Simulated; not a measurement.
# F2H3NSi: molecular dynamics, part 2 of 2

Aim: follow the molecule's vibrations and see whether its bonds hold. The start is relaxed first. Runs: 150 steps of 0.5 fs under a Langevin thermostat, set from 200 K to 600 K by a schedule; 40 steps of 4 fs under a Langevin thermostat at 700 K. SMILES of the start: N[SiH](F)F.

RKS B3LYP-D4/STO-3G. The steps go on from the part before.

### 6 The trajectory

One step in 11; energies are changes from step 0:

```csv
time (fs),T (K),potential energy change (meV/atom)
0.0,171,0.0
5.5,141,5.2
11.0,72,10.3
16.5,69,8.6
22.0,87,7.7
27.5,181,7.9
33.0,160,14.7
38.5,180,12.4
44.0,301,7.1
49.5,278,9.6
55.0,267,29.0
60.5,320,26.1
66.0,336,15.8
71.5,278,12.4
75.0,317,17.6
```

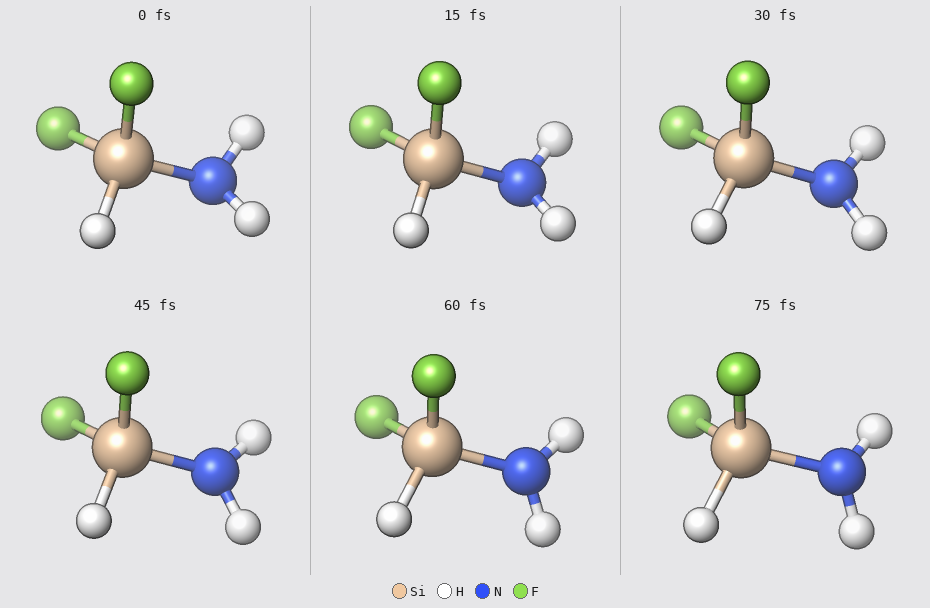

The system at six times, viewed from a chosen angle. Sticks join atoms within a bonding distance in each frame.

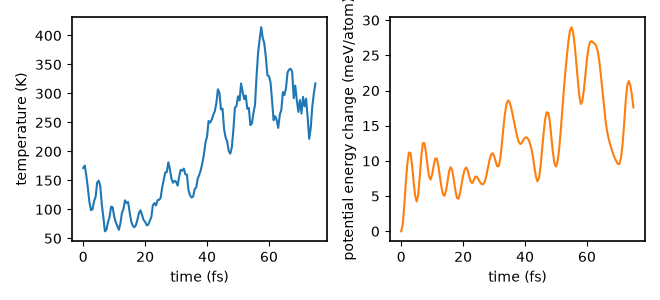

Traces against time; each panel has its own scale.

### 7 Positions and forces

Extended XYZ, with forces in eV/Å:

```xyz
7
time_fs=9.5 T=104 dE=0.0514
Si    0.055   -0.033    0.017    0.109    1.091    0.610
H     0.143    0.408    1.431   -0.379   -0.312   -0.631
N     1.701   -0.172   -0.444    0.765    0.276   -0.008
H     1.946   -0.314   -1.438    0.015   -0.116   -0.306
H     2.407    0.488   -0.042   -0.406   -0.256   -0.016
F    -0.806    1.039   -0.892    0.191   -0.261    0.269
F    -0.664   -1.454   -0.267   -0.295   -0.422    0.083
7
time_fs=19.0 T=91 dE=0.0382
Si    0.052   -0.009    0.014   -0.085   -0.765   -0.107
H     0.038    0.405    1.411   -0.032   -0.099   -0.095
N     1.706   -0.143   -0.442    0.251    0.634    0.915
H     2.010   -0.370   -1.402    0.139    0.128   -0.088
H     2.398    0.467    0.069   -0.387   -0.583   -0.717
F    -0.825    1.032   -0.881   -0.053    0.158   -0.133
F    -0.657   -1.472   -0.282    0.167    0.528    0.224
7
time_fs=28.0 T=169 dE=0.0632
Si    0.053   -0.014   -0.009   -0.464   -0.721   -0.787
H    -0.068    0.296    1.374    0.166    0.305    0.747
N     1.715   -0.095   -0.438    0.506    0.709    1.105
H     2.046   -0.336   -1.374    0.088   -0.146   -0.635
H     2.471    0.423    0.084   -0.867   -0.466   -0.419
F    -0.848    1.048   -0.883    0.307   -0.200    0.047
F    -0.646   -1.483   -0.295    0.265    0.520   -0.058
7
time_fs=37.5 T=160 dE=0.0936
Si    0.057   -0.018   -0.022   -0.378    0.076    0.216
H    -0.063    0.257    1.409    0.125    0.161   -0.230
N     1.729   -0.014   -0.445   -0.410    0.131    0.346
H     1.998   -0.303   -1.401    0.503    0.214    0.217
H     2.497    0.389    0.146   -0.637   -0.398   -0.744
F    -0.852    1.068   -0.896    0.582   -0.719    0.392
F    -0.605   -1.504   -0.301    0.216    0.536   -0.196
7
time_fs=47.0 T=201 dE=0.1184
Si    0.058   -0.015   -0.022    0.244    0.657    1.405
H     0.039    0.388    1.436   -0.115   -0.541   -1.162
N     1.700    0.075   -0.456    2.098    0.137    0.139
H     2.162   -0.142   -1.369   -0.739    0.040    0.420
H     2.468    0.308    0.237   -1.169   -0.244   -0.611
F    -0.819    1.059   -0.878   -0.206   -0.159   -0.172
F    -0.560   -1.497   -0.317   -0.112    0.110   -0.019
7
time_fs=56.0 T=330 dE=0.1866
Si    0.070   -0.005   -0.027   -0.016   -0.086    0.120
H    -0.023    0.307    1.349    0.011    0.023    1.046
N     1.690    0.170   -0.447    0.890    0.102    1.150
H     2.061    0.001   -1.398    0.525    0.024    0.518
H     2.359    0.227    0.375   -0.175   -0.135   -1.747
F    -0.820    1.036   -0.847   -0.914    0.727   -0.878
F    -0.519   -1.471   -0.348   -0.321   -0.655   -0.208
7
time_fs=65.5 T=309 dE=0.1246
Si    0.080    0.001   -0.032   -0.026   -0.111    0.856
H    -0.083    0.218    1.373    0.164    0.059    0.612
N     1.697    0.292   -0.430    2.599   -0.262   -0.650
H     2.128    0.090   -1.371   -0.837    0.182    0.464
H     2.496    0.168    0.244   -0.959    0.137   -0.036
F    -0.845    1.037   -0.822   -0.769    0.695   -0.852
F    -0.475   -1.472   -0.381   -0.173   -0.700   -0.393
7
time_fs=75.0 T=317 dE=0.1232
Si    0.079   -0.001   -0.013    0.262    0.520    1.160
H     0.001    0.083    1.499    0.017    0.176   -1.355
N     1.745    0.361   -0.446   -1.383   -0.017    0.538
H     2.044    0.118   -1.403    0.529   -0.101   -0.104
H     2.489    0.223    0.271   -0.088   -0.146   -0.452
F    -0.919    1.063   -0.808    0.554   -0.700    0.456
F    -0.437   -1.507   -0.414    0.110    0.268   -0.243
```

Reading of run 1. Under a schedule from 200 to 600 K over 75 fs, the atoms average 280 K over the last tenth of the run. Such a rate, of order 10^16 K/s, is far beyond any furnace or quench, and the atoms lag the set-point. The bonding pattern survives the run.

### 8 Run 2

40 steps of 4 fs under a Langevin thermostat at 700 K, from the relaxed start.

input.yaml reads:

```yaml
crystal:
  periodic: [false, false, false]
  atoms:
    - { symbol: Si, position_ang: [0.059675, -0.031308, 0.010798] }
    - { symbol: H, position_ang: [0.059715, 0.357339, 1.409977] }
    - { symbol: "N", position_ang: [1.719959, -0.185849, -0.483528] }
    - { symbol: H, position_ang: [1.909145, -0.237546, -1.5069] }
    - { symbol: H, position_ang: [2.380463, 0.510789, -0.080215] }
    - { symbol: F, position_ang: [-0.783712, 1.044443, -0.888864] }
    - { symbol: F, position_ang: [-0.694745, -1.457868, -0.231468] }
basis:
  gaussian: { orbitals: STO-3G }
hamiltonian:
  xc: b3lyp
  dispersion: d4
md:
  timestep: 4.0
  n_steps: 40
  ensemble: nvt_langevin
  temperature: 700.0
  initial_velocities: maxwell_boltzmann
  seed: 610481
  friction: 0.001
```

The run is started by

```console
$ dft run input.yaml --threads 1 --pin off --max-ram 2048MiB --backend cpu --events-out ev --progress --plain --runs-dir out
```

Standard output, cut to the lines that bear on the results:

```text
Warning: RAYON_NUM_THREADS=1 ignored (pool sized by the plan → 1); use --threads N
[...]
Functional definition: B3LYP
[...]
380 factors; integrals over basis functions are off by at most 1.1e-5 eV
[...]
mean field -14660.71321675 eV, -538.7712733272 hartree, gradient 2.2e-5 eV, S^2 0.000000; 0 other end points of the search recorded, 0 dependent functions left out
[...]
reference -14660.71335825 eV, -538.7712785274 hartree; 21, 21 occupied and 6, 6 virtual orbitals, 380 factors
md step     0: t =     0.00 fs  T =   600.0 K  F+E_penalty+E_count = -14660.89087954 eV  E_kin = 0.542892 eV  (21 SCF iters)
[...]
md step    10: t =    40.00 fs  T = 304635.1 K  F+E_penalty+E_count = -14638.04198460 eV  E_kin = 275.639921 eV  (219 SCF iters, 135 dispersion substeps)
[...]
md step    20: t =    80.00 fs  T = 1145253.1 K  F+E_penalty+E_count = -14633.26787061 eV  E_kin = 1036.247924 eV  (343 SCF iters, 153 dispersion substeps)
[...]
md step    39: t =   156.00 fs  T = 977788.1 K  F+E_penalty+E_count = -14622.24492041 eV  E_kin = 884.722196 eV  (411 SCF iters)
[...]
md step    40: t =   160.00 fs  T = 970002.7 K  F+E_penalty+E_count = -14625.04441741 eV  E_kin = 877.677855 eV  (2195 SCF iters)
Total energy: -14625.04479040 eV, -537.4604828359 hartree
Atom 0 at     5.351797    -0.640971    -3.722141 Å, force    -0.381190     0.211826     0.456925 eV/Å
Atom 1 at  -285.261836     4.208278   156.651928 Å, force     0.000006     0.000002    -0.000004 eV/Å
Atom 2 at    -7.216417   -15.505680    12.547017 Å, force     0.000615     0.000727    -0.000856 eV/Å
Atom 3 at     3.192005   -13.133860   -88.881032 Å, force    -0.000005     0.000014     0.000174 eV/Å
Atom 4 at   117.120039   252.840280  -119.355170 Å, force    -0.000004    -0.000006     0.000004 eV/Å
Atom 5 at     3.662087     0.147027    -1.649974 Å, force     0.516642     0.459704    -0.843182 eV/Å
Atom 6 at     3.502178    -1.077075    -1.065450 Å, force    -0.136064    -0.672266     0.386939 eV/Å
Dipole moment:    17.490466   -21.786388     3.012891 e Å
```

It took 3.2 min on 1 thread of Intel Xeon 6975P-C (Granite Rapids), shared host; peak memory 0.12 GiB.

### 9 The trajectory

The trajectory, every 3 steps (energies from step 0):

```
time (fs)    T (K)  potential energy change (meV/atom)
      0.0      600                                 0.0
     12.0    97967                              2349.0
     24.0   320234                              2731.1
     36.0   307057                              3248.7
     48.0   300494                              3342.0
     60.0   293441                              3653.6
     72.0   483443                              6531.6
     84.0  1135858                              3870.4
     96.0  1101381                              5237.7
    108.0  1072109                              5646.4
    120.0  1052196                              5209.7
    132.0  1026123                              5245.5
    144.0  1000841                              5456.9
    156.0   977788                              5520.9
    160.0   970003                              5120.9
```

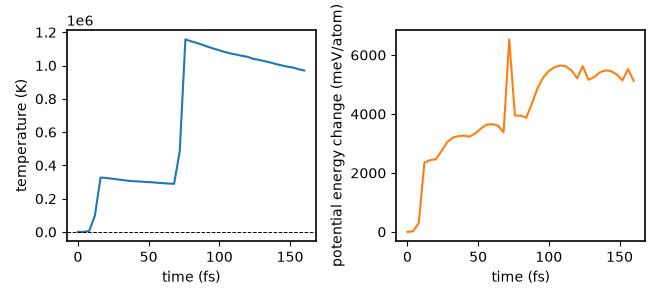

Time series of the run, each on its own scale. The dashed line is the set temperature.

Bonds that form or break, judged by distance (formed within 1.15 times the sum of covalent radii and held on average over 12 fs, broken when stretched by half; pairs already stretched at the start don't count as bonds):

| time (fs) | bond | event |
| --- | --- | --- |
| 12.0 | N3–H4 | breaks |
| 16.0 | N3–H5 | breaks |
| 28.0 | Si1–N3 | breaks |
| 56.0 | Si1–H2 | breaks |
| 96.0 | Si1–F6 | breaks |
| 96.0 | Si1–F7 | breaks |
| 156.0 | F6–F7 | forms |

On run 2: The run blows up, reaching 1157159 K, so it describes no real motion.

### 10 Summary of results

The summary covers parts 1 to 2.

| quantity | value |
| --- | --- |
| relaxation of the start | 21 moves, 0.466 eV lower |
| run 1: length | 150 steps of 0.5 fs |
| run 1: temperature, first and last step | 171 and 317 K |
| run 1: temperature, second half | mean 280 K, from 160 to 414 K |
| run 1: potential energy, second half | +17 meV/atom from this run's first step |
| run 1: bonds formed or broken | 0 |
| run 2: length | 40 steps of 4 fs |
| run 2: temperature, first and last step | 600 and 970003 K |
| run 2: temperature, second half | mean 1052163 K, from 970003 to 1145253 K |
| run 2: potential energy, second half | +5179 meV/atom from this run's first step |
| run 2: bonds formed or broken | 7 |

**Reading.** Mean temperatures of the second halves: 280 K, none that means anything (unstable run). Bonds changed in run 2 (an artefact of the unstable or too long step). A run of 160 fs with 7 atoms shows the motion but fixes no equilibrium value. The nuclei move classically, without zero-point motion, which matters most for hydrogen. In so small a basis the energies are only a sketch.
